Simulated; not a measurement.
## Electronic structure of Br$_{3}$FHf (SMILES [F][Hf]([Br])([Br])[Br]) in real space

The calculation's input:

```
crystal:
  periodic: [false, false, false]
  atoms:
    - {symbol: F, position_ang: [-0.573021, -0.192584, 1.874847]}
    - {symbol: Hf, position_ang: [-0.020064, -0.023778, 0.088514]}
    - {symbol: Br, position_ang: [1.992233, -1.425467, -0.257136]}
    - {symbol: Br, position_ang: [-1.856515, -0.785914, -1.387970]}
    - {symbol: Br, position_ang: [0.507366, 2.354142, -0.359556]}
basis:
  gaussian: {orbitals: def2-TZVPP}
hamiltonian: {xc: pbe0, dispersion: d4}
output: {orbitals: {seedname: orbitals}}
```

Launched as:

```sh
dft run in.yaml --threads 4 --pin off --events-out ev --progress --plain --max-ram 11315MiB
```

Geometry: PBE0-D4/def2-TZVP; core potentials replace the inner electrons of Hf.

All numbers below come from RKS PBE0-D4/def2-TZVPP.

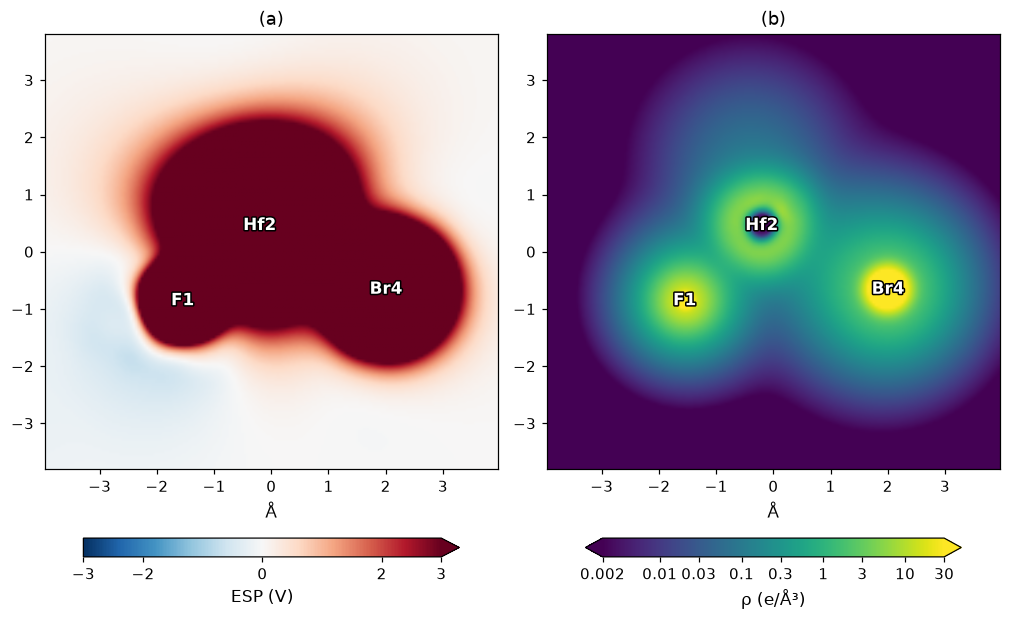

Figure 1. (a) electrostatic potential; (b) electron density on the plane of atoms F1, Hf2 and Br4.

Describe what can be read from this map.

Answer.
- The plane passes through F, Hf and Br nuclei.
- Hf–F (1.88 Å): the density is about 1 e/Å³ at the midpoint.
- Hf–Br (2.48 Å): ρ is about 0.57 e/Å³ halfway.
- In this plane, outside the dense part of the molecule, the potential is most negative (−0.7 V) near F1.

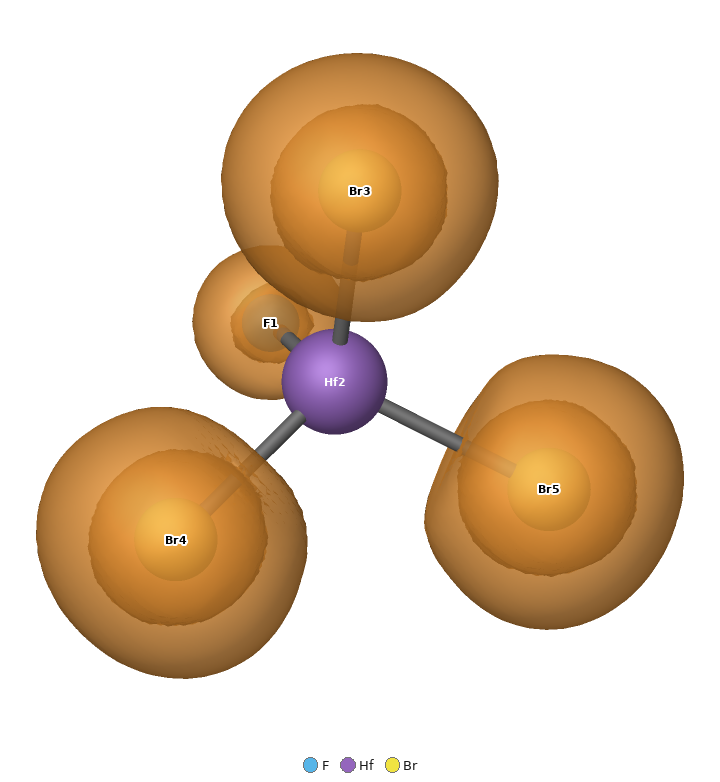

Figure 2. Isosurface of the electron localisation function at 0.75 (orange), seen at a tilt. Core shells and regions of very low density are left out.

What do the ELF domains correspond to?

Answer. The ELF exceeds this value in three regions wrapped around Br (the valence shell of each) and one region wrapped around F (its valence shell). Along the contacts the grid gives the following. Hf–F (1.88 Å): the ELF peaks at about 0.85 in the valence shell of F, 0.5 Å from its nucleus, and drops to about 0.20 between the two atoms. Hf–Br (2.48 Å): the ELF peaks at about 0.75 in the valence shell of Br, 1.0 Å from its nucleus, and is about 0.50 at the midpoint.

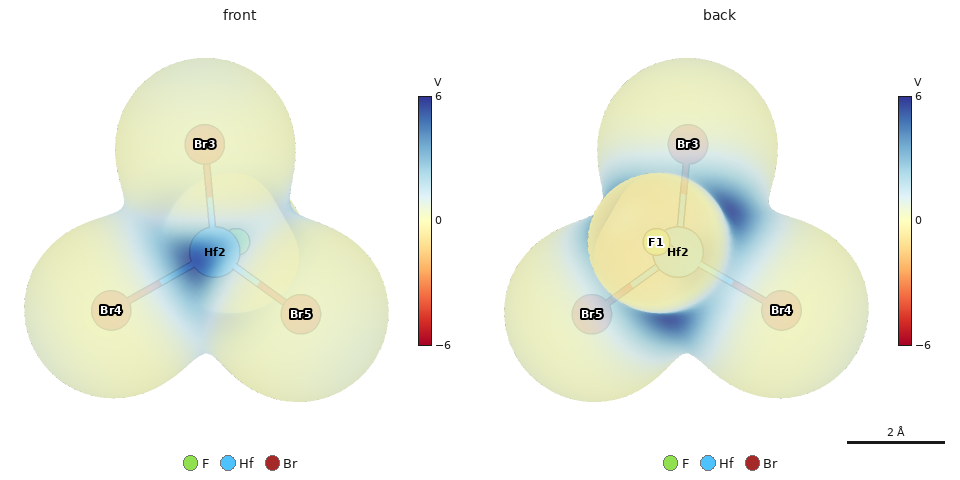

Figure 3. The electrostatic potential painted on the density surface at 0.004 e/bohr³, seen from the front and from behind; the colour scale runs from red (negative) to blue (positive).

Where is the surface potential most negative and most positive?

Answer. The most negative region (about −0.6 V) lies over F1, the most positive (about +5.2 V) over Hf2.

The PBE0-D4/def2-TZVPP single point behind this (5 atoms in its input) took 9 s of wall time on 4 threads of Arm Neoverse V1. The host was shared, and the program was a development build.
